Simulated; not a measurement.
# Dielectric response of CaO (110) films, part 3 of 7

How well do thin rocksalt CaO (110) films screen a perpendicular field?

Plane-wave DFT, PBE, built-in PAW (the session's first sound run).

So far, equivalent conductor thickness p/(ε₀AE) (Å): step 6 (response with the atoms held, 10 atoms, units 5) 7.49; step 9 (ions relaxed) 9.37.

**10. Relaxing the film, 12 atoms, units 6**

This step: plane-wave DFT, PBE, built-in PAW.

System of this step: CaO (110), 6 units. The cell holds 12 atoms: 6 Ca and 6 O. Its edges and angles: a = 3.401 Å, b = 4.810 Å, c = 26.503 Å, α = 90.0°, β = 90.0°, γ = 90.0°. It derives from CaO (rocksalt CaO). Vacuum lies along c.

The next thickness, treated alike, so that differences show the interior and the faces cancel.

File input.yaml:

```yaml
crystal:
  lattice:
    - [3.40118362, 0.0, 0.0]
    - [0.0, 4.81, 0.0]
    - [0.0, 0.0, 26.5029590438]
  atoms:
    - { symbol: Ca, position: [0.5, 0.5, 0.3395847228] }
    - { symbol: O, position: [0.5, 0.0, 0.3395847228] }
    - { symbol: Ca, position: [0.0, 0.0, 0.4037508337] }
    - { symbol: O, position: [0.0, 0.5, 0.4037508337] }
    - { symbol: Ca, position: [0.5, 0.5, 0.4679169446] }
    - { symbol: O, position: [0.5, 0.0, 0.4679169446] }
    - { symbol: Ca, position: [0.0, 0.0, 0.5320830554] }
    - { symbol: O, position: [0.0, 0.5, 0.5320830554] }
    - { symbol: Ca, position: [0.5, 0.5, 0.5962491663] }
    - { symbol: O, position: [0.5, 0.0, 0.5962491663] }
    - { symbol: Ca, position: [0.0, 0.0, 0.6604152772] }
    - { symbol: O, position: [0.0, 0.5, 0.6604152772] }
kpoints:
  mp_grid: { grid: [8, 6, 1] }
hamiltonian:
  xc: pbe
scf:
  occupations: { method: fixed }
  convergence: { dr2_threshold: 1.0e-09 }
efield:
  axis: 3
  dipole_correction: true
  ramp_position: 0.97
  ramp_width: 0.06
relax:
  f_tol: 0.003
  max_steps: 100
output:
  write_potential: true
  write_density: true
  volumetric_format: npy
```

On the command line:

```
$ dft run input.yaml --threads 4 --pin off --max-ram 16384MiB --backend cpu --events-out ev --progress --plain --runs-dir out
```

Numbers of over 12 decimals in the logs are rounded to 6 here.

The program printed:

```text
[...]
Crystal: 12 atoms, lattice volume = 433.580 Å³
Basis set: ecut = 420 eV, 8447 PW (Γ), exchange–correlation on 48×72×360 points (8 copies of the dense FFT grid, shifted against one another)
Bands: 60, of which v1, the nominal top of the filled ones, is band 48 counted from 1 (47 counted from 0)
Symmetry: 4 space group operations
k-points: 20 of 48
[...]
- { symbol: Ca, position: [0.5, 0.5, 0.469000] }
    - { symbol: O, position: [0.5, 0.0, 0.470060] }
    - { symbol: Ca, position: [0.0, 0.0, 0.531000] }
    - { symbol: O, position: [0.0, 0.5, 0.529940] }
    - { symbol: Ca, position: [0.5, 0.5, 0.599769] }
    - { symbol: O, position: [0.5, 0.0, 0.600745] }
    - { symbol: Ca, position: [0.0, 0.0, 0.657308] }
    - { symbol: O, position: [0.0, 0.5, 0.655977] }
[key lines of the parts left out:]
SCF converged after 8 iterations
Free energy (F): -14323.349548 eV
Fermi energy:    0.914614 eV
Dipole field:    D = 0.000000 V/Å  (p = 0.000000 e·Å, saw-weighted, corrected)
Work function:   Φ+ = 3.6400 eV   Φ− = 3.6399 eV
```

Wall time 66 s (4 threads of Arm Neoverse V2, shared host); peak memory 0.99 GiB; 4.3 min of CPU time.

Relaxation path:

| step | energy less that of the first step (eV) | largest force component (eV/Å) |
| --- | --- | --- |
| 1 | 0.0000 | 0.9762 |
| 2 | -0.2905 | 0.5049 |
| 3 | -0.3402 | 0.2493 |
| 4 | -0.3575 | 0.0349 |
| 5 | -0.3577 | 0.0132 |
| 6 | -0.3576 | 0.0316 |
| 7 | -0.3578 | 0.0004 |

Relaxation step 6 was tried and not accepted.

Forces are held to the 4 operations that the run works with; a distortion that breaks them can't arise in this run.

The atoms that moved most (Å):

| atom | dx | dy | dz | length |
| --- | --- | --- | --- | --- |
| O10 | 0.000 | 0.000 | 0.119 | 0.119 |
| O4 | 0.000 | 0.000 | -0.119 | 0.119 |
| O2 | 0.000 | 0.000 | 0.118 | 0.118 |
| O12 | 0.000 | 0.000 | -0.118 | 0.118 |
| Ca3 | 0.000 | 0.000 | -0.093 | 0.093 |
| Ca9 | 0.000 | 0.000 | 0.093 | 0.093 |
| Ca1 | 0.000 | 0.000 | 0.082 | 0.082 |
| Ca11 | 0.000 | 0.000 | -0.082 | 0.082 |

The relaxation took 7 steps and lowered the energy by 0.36 eV; the largest force on the free atoms ends at 4.1e-4 eV/Å.

The gap is 2.22 eV, with the valence edge 3.64 eV and the conduction edge 1.42 eV under the upper vacuum level.

**11. The relaxed film, single point, 12 atoms, units 6**

The next thickness, treated alike, so that differences show the interior and the faces cancel.

File input.yaml:

```yaml
crystal:
  lattice:
    - [3.40118362, 0.0, 0.0]
    - [0.0, 4.81, 0.0]
    - [0.0, 0.0, 26.5029590438]
  atoms:
    - { symbol: Ca, position: [0.5, 0.5, 0.3426919753] }
    - { symbol: O, position: [0.5, 0.0, 0.34402269] }
    - { symbol: Ca, position: [0.0, 0.0, 0.4002308877] }
    - { symbol: O, position: [0.0, 0.5, 0.3992550254] }
    - { symbol: Ca, position: [0.5, 0.5, 0.469000205] }
    - { symbol: O, position: [0.5, 0.0, 0.4700601997] }
    - { symbol: Ca, position: [0.0, 0.0, 0.5309997946] }
    - { symbol: O, position: [0.0, 0.5, 0.5299398002] }
    - { symbol: Ca, position: [0.5, 0.5, 0.5997691122] }
    - { symbol: O, position: [0.5, 0.0, 0.6007449749] }
    - { symbol: Ca, position: [0.0, 0.0, 0.6573080249] }
    - { symbol: O, position: [0.0, 0.5, 0.6559773102] }
kpoints:
  mp_grid: { grid: [8, 6, 1] }
hamiltonian:
  xc: pbe
scf:
  occupations: { method: fixed }
  convergence: { dr2_threshold: 1.0e-09 }
efield:
  axis: 3
  dipole_correction: true
  ramp_position: 0.97
  ramp_width: 0.06
output:
  eigenvalues: true
  write_potential: true
  write_density: true
  volumetric_format: npy
  elf: true
```

The program printed:

```text
[...]
Crystal: 12 atoms, lattice volume = 433.580 Å³
Basis set: ecut = 420 eV, 8447 PW (Γ)
Bands: 60, of which v1, the nominal top of the filled ones, is band 48 counted from 1 (47 counted from 0)
Symmetry: 4 space group operations
k-points: 20 of 48
[...]
k-point 0: bands = [... 44 lower, 0.5256, 0.5608, 0.8736, 0.9144, 3.1373, 3.2063, 4.5422, 4.5533, ... 8 higher]
  k-point 1: bands = [... 44 lower, 0.3048, 0.3381, 0.8410, 0.8753, 3.2937, 3.3470, 4.6219, 4.7328, ... 8 higher]
  k-point 2: bands = [... 44 lower, 0.2620, 0.2915, 0.7805, 0.7991, 3.6453, 3.6812, 4.8468, 5.1545, ... 8 higher]
  k-point 19: bands = [... 44 lower, 0.0543, 0.0543, 0.4677, 0.4677, 5.0291, 5.0291, 6.4069, 6.4069, ... 8 higher]
[key lines of the parts left out:]
SCF converged after 10 iterations
Free energy (F): -14323.349594 eV
Fermi energy:    0.914428 eV
Dipole field:    D = 0.000000 V/Å  (p = 0.000000 e·Å, saw-weighted, corrected)
Work function:   Φ+ = 3.6403 eV   Φ− = 3.6403 eV
```

Run time: 19 s. Hardware: 4 threads; peak memory 1.1 GiB.

The gap is 2.22 eV, with the valence edge 3.64 eV and the conduction edge 1.42 eV under the upper vacuum level.

**12. Atoms held, 12 atoms, units 6, field 0.05 V/Å**

input.yaml, as its differences from that of step 11:

```diff
@@ -24,3 +24,3 @@
   occupations: { method: fixed }
-  convergence: { dr2_threshold: 1.0e-09 }
+  convergence: { dr2_threshold: 1.0e-10 }
 efield:
@@ -30,4 +30,4 @@
   ramp_width: 0.06
+  amplitude: 0.05
 output:
-  eigenvalues: true
   write_potential: true
@@ -35,2 +35 @@
   volumetric_format: npy
-  elf: true
```

The program printed:

```text
[...]
Crystal: 12 atoms, lattice volume = 433.580 Å³
Basis set: ecut = 420 eV, 8447 PW (Γ)
Bands: 60, of which v1, the nominal top of the filled ones, is band 48 counted from 1 (47 counted from 0)
Symmetry: 4 space group operations
k-points: 20 of 48
[...]
k-point 0: bands = [... 44 lower, 0.4930, 0.5937, 0.8405, 0.9472, 3.0587, 3.2813, 4.4570, 4.5431, ... 8 higher]
  k-point 1: bands = [... 44 lower, 0.3005, 0.3630, 0.8057, 0.9102, 3.2094, 3.4279, 4.6082, 4.6495, ... 8 higher]
  k-point 2: bands = [... 44 lower, 0.2303, 0.3237, 0.7393, 0.8399, 3.5589, 3.7650, 4.8404, 5.0934, ... 8 higher]
  k-point 19: bands = [... 44 lower, 0.0049, 0.1035, 0.4125, 0.5223, 4.9604, 5.0971, 6.3280, 6.4610, ... 8 higher]
[key lines of the parts left out:]
SCF converged after 15 iterations
Free energy (F): -14323.350573 eV
Fermi energy:    0.947178 eV
Dipole field:    D = 0.016348 V/Å  (p = 0.039171 e·Å, saw-weighted, corrected)
```

It took 23 s on 4 threads; peak memory 1.1 GiB.

The dipole is 0.0392 e·Å, and the gap on the mesh 2.112 eV.

**13. Atoms held, 12 atoms, units 6, field -0.05 V/Å**

input.yaml, as its differences from that of step 12:

```diff
@@ -30,3 +30,3 @@
   ramp_width: 0.06
-  amplitude: 0.05
+  amplitude: -0.05
 output:
```

The program printed:

```text
[...]
Crystal: 12 atoms, lattice volume = 433.580 Å³
Basis set: ecut = 420 eV, 8447 PW (Γ)
Bands: 60, of which v1, the nominal top of the filled ones, is band 48 counted from 1 (47 counted from 0)
Symmetry: 4 space group operations
k-points: 20 of 48
[...]
k-point 0: bands = [... 44 lower, 0.4930, 0.5937, 0.8405, 0.9472, 3.0587, 3.2813, 4.4570, 4.5431, ... 8 higher]
  k-point 1: bands = [... 44 lower, 0.3005, 0.3630, 0.8057, 0.9102, 3.2094, 3.4279, 4.6082, 4.6495, ... 8 higher]
  k-point 2: bands = [... 44 lower, 0.2303, 0.3237, 0.7393, 0.8399, 3.5589, 3.7650, 4.8404, 5.0934, ... 8 higher]
  k-point 19: bands = [... 44 lower, 0.0049, 0.1035, 0.4125, 0.5223, 4.9604, 5.0971, 6.3280, 6.4610, ... 8 higher]
[key lines of the parts left out:]
SCF converged after 15 iterations
Free energy (F): -14323.350573 eV
Fermi energy:    0.947178 eV
Dipole field:    D = -0.016348 V/Å  (p = -0.039171 e·Å, saw-weighted, corrected)
```

Run time: 20 s. Hardware: 4 threads; peak memory 1.1 GiB; 77 s of CPU time.

The dipole is -0.0392 e·Å, and the gap on the mesh 2.112 eV.

**14. Response with the atoms held, 12 atoms, units 6**

This step: plane-wave DFT, PBE, built-in PAW; response to a field along the normal, atoms held.

Local field over the applied field, running mean. From the potentials at -0.05 and 0.05 V/Å; running mean over 1.701 Å, taken twice. Table of local field over applied field by z:

| z (Å) | local field over applied field |
| --- | --- |
| 5 | 0.990 |
| 6 | 0.949 |
| 7 | 0.806 |
| 8 | 0.511 |
| 9 | 0.241 |
| 10 | 0.191 |
| 11 | 0.270 |
| 12 | 0.282 |
| 13 | 0.240 |
| 14 | 0.259 |
| 15 | 0.291 |
| 16 | 0.229 |
| 17 | 0.187 |
| 18 | 0.354 |
| 19 | 0.671 |
| 20 | 0.897 |
| 21 | 0.976 |
| 22 | 0.996 |

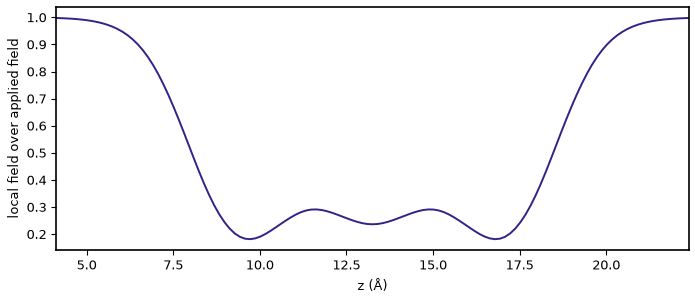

Local field over applied field against z.

The induced dipole is that of a conductor 8.67 Å thick.

**15. Relaxing the film, 16 atoms, units 8**

This step: plane-wave DFT, PBE, built-in PAW.

System of this step: CaO (110), 8 units. The cell holds 16 atoms: 8 Ca and 8 O. Its edges and angles: a = 3.401 Å, b = 4.810 Å, c = 29.904 Å, α = 90.0°, β = 90.0°, γ = 90.0°. It derives from CaO (rocksalt CaO). Vacuum lies along c.

The next thickness, treated alike, so that differences show the interior and the faces cancel.

File input.yaml:

```yaml
crystal:
  lattice:
    - [3.40118362, 0.0, 0.0]
    - [0.0, 4.81, 0.0]
    - [0.0, 0.0, 29.9041426613]
  atoms:
    - { symbol: Ca, position: [0.5, 0.5, 0.3009616461] }
    - { symbol: O, position: [0.5, 0.0, 0.3009616461] }
    - { symbol: Ca, position: [0.0, 0.0, 0.3578297472] }
    - { symbol: O, position: [0.0, 0.5, 0.3578297472] }
    - { symbol: Ca, position: [0.5, 0.5, 0.4146978483] }
    - { symbol: O, position: [0.5, 0.0, 0.4146978483] }
    - { symbol: Ca, position: [0.0, 0.0, 0.4715659494] }
    - { symbol: O, position: [0.0, 0.5, 0.4715659494] }
    - { symbol: Ca, position: [0.5, 0.5, 0.5284340506] }
    - { symbol: O, position: [0.5, 0.0, 0.5284340506] }
    - { symbol: Ca, position: [0.0, 0.0, 0.5853021517] }
    - { symbol: O, position: [0.0, 0.5, 0.5853021517] }
    - { symbol: Ca, position: [0.5, 0.5, 0.6421702528] }
    - { symbol: O, position: [0.5, 0.0, 0.6421702528] }
    - { symbol: Ca, position: [0.0, 0.0, 0.6990383539] }
    - { symbol: O, position: [0.0, 0.5, 0.6990383539] }
kpoints:
  mp_grid: { grid: [8, 6, 1] }
hamiltonian:
  xc: pbe
scf:
  occupations: { method: fixed }
  convergence: { dr2_threshold: 1.0e-09 }
efield:
  axis: 3
  dipole_correction: true
  ramp_position: 0.97
  ramp_width: 0.06
relax:
  f_tol: 0.003
  max_steps: 100
output:
  write_potential: true
  write_density: true
  volumetric_format: npy
```

The program printed:

```text
[...]
Crystal: 16 atoms, lattice volume = 489.223 Å³
Basis set: ecut = 420 eV, 9529 PW (Γ), exchange–correlation on 48×72×400 points (8 copies of the dense FFT grid, shifted against one another)
Bands: 80, of which v1, the nominal top of the filled ones, is band 64 counted from 1 (63 counted from 0)
Symmetry: 4 space group operations
k-points: 20 of 48
[...]
- { symbol: Ca, position: [0.5, 0.5, 0.529134] }
    - { symbol: O, position: [0.5, 0.0, 0.529739] }
    - { symbol: Ca, position: [0.0, 0.0, 0.585022] }
    - { symbol: O, position: [0.0, 0.5, 0.584317] }
    - { symbol: Ca, position: [0.5, 0.5, 0.645560] }
    - { symbol: O, position: [0.5, 0.0, 0.646266] }
    - { symbol: Ca, position: [0.0, 0.0, 0.696662] }
    - { symbol: O, position: [0.0, 0.5, 0.695599] }
[key lines of the parts left out:]
SCF converged after 8 iterations
Free energy (F): -19098.769343 eV
Fermi energy:    1.756586 eV
Dipole field:    D = 0.000000 V/Å  (p = 0.000000 e·Å, saw-weighted, corrected)
Work function:   Φ+ = 3.6393 eV   Φ− = 3.6393 eV
```

It took 99 s on 4 threads; peak memory 1.2 GiB.

Relaxation path:

| step | energy less that of the first step (eV) | largest force component (eV/Å) |
| --- | --- | --- |
| 1 | 0.0000 | 0.9682 |
| 2 | -0.2800 | 0.4092 |
| 3 | -0.3188 | 0.2378 |
| 4 | -0.3357 | 0.0723 |
| 5 | -0.3367 | 0.0460 |
| 6 | -0.3371 | 0.0010 |

Forces are held to the 4 operations that the run works with; a distortion that breaks them can't arise in this run.

The atoms that moved most (Å):

| atom | dx | dy | dz | length |
| --- | --- | --- | --- | --- |
| O4 | 0.000 | 0.000 | -0.122 | 0.122 |
| O14 | 0.000 | 0.000 | 0.122 | 0.122 |
| O16 | 0.000 | 0.000 | -0.103 | 0.103 |
| O2 | 0.000 | 0.000 | 0.103 | 0.103 |
| Ca13 | 0.000 | 0.000 | 0.101 | 0.101 |
| Ca3 | 0.000 | 0.000 | -0.101 | 0.101 |
| Ca1 | 0.000 | 0.000 | 0.071 | 0.071 |
| Ca15 | 0.000 | 0.000 | -0.071 | 0.071 |

The relaxation took 6 steps and lowered the energy by 0.34 eV; the largest force on the free atoms ends at 9.8e-4 eV/Å.

The gap is 2.24 eV, with the valence edge 3.64 eV and the conduction edge 1.40 eV under the upper vacuum level.

**16. The relaxed film, single point, 16 atoms, units 8**

The next thickness, treated alike, so that differences show the interior and the faces cancel.

File input.yaml:

```yaml
crystal:
  lattice:
    - [3.40118362, 0.0, 0.0]
    - [0.0, 4.81, 0.0]
    - [0.0, 0.0, 29.9041426613]
  atoms:
    - { symbol: Ca, position: [0.5, 0.5, 0.3033380375] }
    - { symbol: O, position: [0.5, 0.0, 0.3044005643] }
    - { symbol: Ca, position: [0.0, 0.0, 0.3544395238] }
    - { symbol: O, position: [0.0, 0.5, 0.3537339428] }
    - { symbol: Ca, position: [0.5, 0.5, 0.414978028] }
    - { symbol: O, position: [0.5, 0.0, 0.4156829899] }
    - { symbol: Ca, position: [0.0, 0.0, 0.47086565] }
    - { symbol: O, position: [0.0, 0.5, 0.4702612841] }
    - { symbol: Ca, position: [0.5, 0.5, 0.5291343538] }
    - { symbol: O, position: [0.5, 0.0, 0.5297387185] }
    - { symbol: Ca, position: [0.0, 0.0, 0.5850219762] }
    - { symbol: O, position: [0.0, 0.5, 0.5843170048] }
    - { symbol: Ca, position: [0.5, 0.5, 0.6455604765] }
    - { symbol: O, position: [0.5, 0.0, 0.6462660536] }
    - { symbol: Ca, position: [0.0, 0.0, 0.6966619636] }
    - { symbol: O, position: [0.0, 0.5, 0.6955994325] }
kpoints:
  mp_grid: { grid: [8, 6, 1] }
hamiltonian:
  xc: pbe
scf:
  occupations: { method: fixed }
  convergence: { dr2_threshold: 1.0e-09 }
efield:
  axis: 3
  dipole_correction: true
  ramp_position: 0.97
  ramp_width: 0.06
output:
  eigenvalues: true
  write_potential: true
  write_density: true
  volumetric_format: npy
```

The program printed:

```text
[...]
Crystal: 16 atoms, lattice volume = 489.223 Å³
Basis set: ecut = 420 eV, 9529 PW (Γ)
Bands: 80, of which v1, the nominal top of the filled ones, is band 64 counted from 1 (63 counted from 0)
Symmetry: 4 space group operations
k-points: 20 of 48
[...]
k-point 0: bands = [... 60 lower, 1.3645, 1.3751, 1.7406, 1.7564, 3.9919, 4.0156, 5.1431, 5.3752, ... 12 higher]
  k-point 1: bands = [... 60 lower, 1.2048, 1.2083, 1.7055, 1.7187, 4.1421, 4.1592, 5.2387, 5.5428, ... 12 higher]
  k-point 2: bands = [... 60 lower, 1.1653, 1.1679, 1.6391, 1.6462, 4.4827, 4.4935, 5.5040, 5.8162, ... 12 higher]
  k-point 19: bands = [... 60 lower, 0.8810, 0.8810, 1.3002, 1.3002, 5.8417, 5.8417, 7.2190, 7.2190, ... 12 higher]
[key lines of the parts left out:]
SCF converged after 10 iterations
Free energy (F): -19098.769529 eV
Fermi energy:    1.756433 eV
Dipole field:    D = -0.000000 V/Å  (p = -0.000000 e·Å, saw-weighted, corrected)
Work function:   Φ+ = 3.6396 eV   Φ− = 3.6396 eV
```

Run time: 27 s. Hardware: 4 threads; peak memory 1.5 GiB.

The gap is 2.24 eV, with the valence edge 3.64 eV and the conduction edge 1.40 eV under the upper vacuum level.

**17. Atoms held, 16 atoms, units 8, field 0.05 V/Å**

input.yaml, as its differences from that of step 16:

```diff
@@ -28,3 +28,3 @@
   occupations: { method: fixed }
-  convergence: { dr2_threshold: 1.0e-09 }
+  convergence: { dr2_threshold: 1.0e-10 }
 efield:
@@ -34,4 +34,4 @@
   ramp_width: 0.06
+  amplitude: 0.05
 output:
-  eigenvalues: true
   write_potential: true
```

The program printed:

```text
[...]
Crystal: 16 atoms, lattice volume = 489.223 Å³
Basis set: ecut = 420 eV, 9529 PW (Γ)
Bands: 80, of which v1, the nominal top of the filled ones, is band 64 counted from 1 (63 counted from 0)
Symmetry: 4 space group operations
k-points: 20 of 48
[...]
k-point 0: bands = [... 60 lower, 1.3012, 1.4392, 1.6771, 1.8197, 3.8737, 4.1302, 5.1376, 5.2755, ... 12 higher]
  k-point 1: bands = [... 60 lower, 1.1561, 1.2674, 1.6408, 1.7833, 4.0209, 4.2771, 5.2332, 5.4487, ... 12 higher]
  k-point 2: bands = [... 60 lower, 1.1050, 1.2295, 1.5713, 1.7138, 4.3635, 4.6102, 5.4957, 5.8053, ... 12 higher]
  k-point 19: bands = [... 60 lower, 0.8089, 0.9529, 1.2225, 1.3773, 5.7509, 5.9320, 7.1183, 7.2304, ... 12 higher]
[key lines of the parts left out:]
SCF converged after 15 iterations
Free energy (F): -19098.770796 eV
Fermi energy:    1.819740 eV
Dipole field:    D = 0.018735 V/Å  (p = 0.050653 e·Å, saw-weighted, corrected)
```

Elapsed: 33 s, on 4 threads; peak memory 1.5 GiB; 2.1 min of CPU time.

The dipole is 0.0507 e·Å, and the gap on the mesh 2.054 eV.

**18. Atoms held, 16 atoms, units 8, field -0.05 V/Å**

input.yaml, as its differences from that of step 17:

```diff
@@ -34,3 +34,3 @@
   ramp_width: 0.06
-  amplitude: 0.05
+  amplitude: -0.05
 output:
```

The program printed:

```text
[...]
Crystal: 16 atoms, lattice volume = 489.223 Å³
Basis set: ecut = 420 eV, 9529 PW (Γ)
Bands: 80, of which v1, the nominal top of the filled ones, is band 64 counted from 1 (63 counted from 0)
Symmetry: 4 space group operations
k-points: 20 of 48
[...]
k-point 0: bands = [... 60 lower, 1.3012, 1.4392, 1.6771, 1.8197, 3.8737, 4.1302, 5.1376, 5.2755, ... 12 higher]
  k-point 1: bands = [... 60 lower, 1.1560, 1.2674, 1.6407, 1.7833, 4.0209, 4.2771, 5.2332, 5.4487, ... 12 higher]
  k-point 2: bands = [... 60 lower, 1.1050, 1.2295, 1.5713, 1.7138, 4.3635, 4.6102, 5.4957, 5.8053, ... 12 higher]
  k-point 19: bands = [... 60 lower, 0.8088, 0.9529, 1.2225, 1.3773, 5.7509, 5.9320, 7.1183, 7.2304, ... 12 higher]
[key lines of the parts left out:]
SCF converged after 15 iterations
Free energy (F): -19098.770796 eV
Fermi energy:    1.819743 eV
Dipole field:    D = -0.018735 V/Å  (p = -0.050653 e·Å, saw-weighted, corrected)
```

Wall time 38 s (4 threads); peak memory 1.5 GiB.

The dipole is -0.0507 e·Å, and the gap on the mesh 2.054 eV.

**19. Response with the atoms held, 16 atoms, units 8**

This step: plane-wave DFT, PBE, built-in PAW; response to a field along the normal, atoms held.

Local field over the applied field, running mean. From the potentials at -0.05 and 0.05 V/Å; running mean over 1.701 Å, taken twice. Table of local field over applied field by z:

| z (Å) | local field over applied field |
| --- | --- |
| 6 | 0.948 |
| 8 | 0.505 |
| 10 | 0.192 |
| 12 | 0.280 |
| 14 | 0.258 |
| 16 | 0.256 |
| 18 | 0.283 |
| 20 | 0.188 |
| 22 | 0.536 |
| 24 | 0.954 |

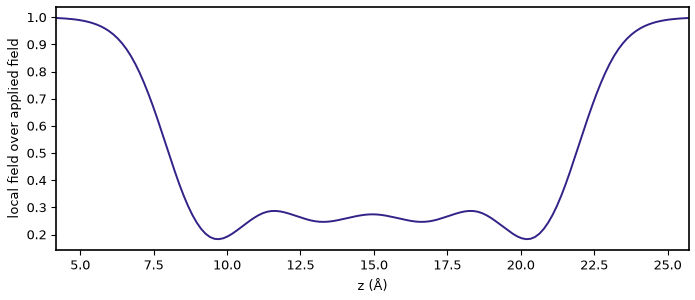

Local field over applied field, plotted against z.

The induced dipole is that of a conductor 11.21 Å thick.

[end of part 3 of 7]

[Logs are printed without paths, hosts, clocks, repeated set-up lines and the standing remarks that a program may print on its own settings, such as how far it seeks lower states.]

[Hosts, paths, dates, database ids (printed as entryN), source tags and the programs' standing remarks are cut or masked in the printed files.]

[Maps of the electrostatic potential energy from the program leave out the sawtooth potential of an applied field or a dipole correction, so their vacuum need not be flat; planar profiles and work functions include it.]
